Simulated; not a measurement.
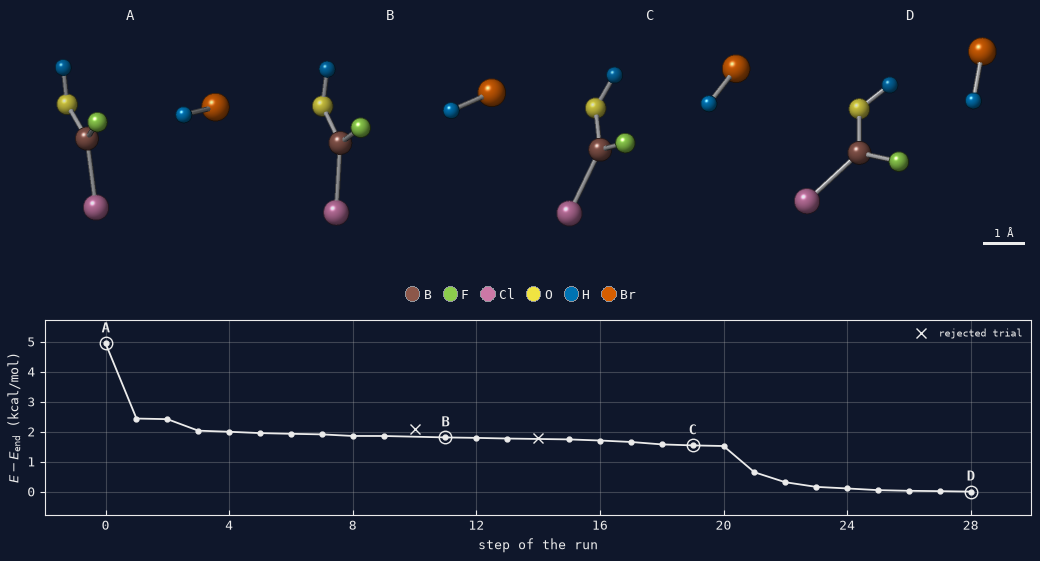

Frames of a relaxation of BH2OBrClF, marked on the history of the run. Style: ball-and-stick. Shown at a tilt.

The run was meant to prepare an end point of a later path (reaction) calculation, from a guessed geometry; whether the relaxed structure still is that end point isn't judged here.

Theory: RKS BHLYP/def2-SVP.

Input
```yaml
crystal:
  periodic: [false, false, false]
  atoms:
    - { symbol: B, position_ang: [0.056725, -0.354408, -0.109193] }
    - { symbol: F, position_ang: [0.036758, -0.460238, 1.211471] }
    - { symbol: Cl, position_ang: [1.60624, -0.324537, -0.920047] }
    - { symbol: O, position_ang: [-1.071044, -0.339926, -0.813634] }
    - { symbol: H, position_ang: [-1.873625, -0.364251, -0.294561] }
    - { symbol: Br, position_ang: [0.191232, 2.689689, 1.015745] }
    - { symbol: H, position_ang: [0.451214, 1.509171, 1.891019] }
basis:
  gaussian: { orbitals: def2-SVP }
hamiltonian:
  xc: { name: BHLYP }
relax:
  f_tol: 0.03
  max_steps: 50
```

Run as
```bash
dft run input.yaml --threads 2 --pin off --max-ram 3072MiB --backend cpu --events-out ev --progress --plain --runs-dir out
```

Question: What happens along the run?

Answer: The energy falls by 4.94 kcal/mol in 26 accepted moves (28 points after the start). The largest force component goes from 1.5 to 0.0059 eV/Å. The line search rejected the trial steps at points 10, 14 of the run, counted from 0. Cl3 moves most after the best rigid fit: 1.72 Å. Largest moves by element: Cl 1.72 Å, Br 1.45 Å, H 1.22 Å, F 1.17 Å, B 0.40 Å, O 0.33 Å. Some distances before and after: Br6–H7 1.492 → 1.418 Å, B1–O4 1.330 → 1.326 Å. From step 0 to 11: Br6 moves most (0.59 Å), energy −3.13 kcal/mol. From step 11 to 19: Cl and H atoms move most (0.70 Å), energy −0.27 kcal/mol. From step 19 to 28: Cl3 moves most (0.65 Å), energy −1.54 kcal/mol.

Time and hardware: a run of the BHLYP/def2-SVP relaxation behind this (7 atoms in its input) took 2.8 min of wall time on 2 threads of Intel Xeon Platinum 8259CL (Skylake/Cascade Lake), with a peak memory of 0.25 GiB. The host was shared with other jobs. The program was a development build.
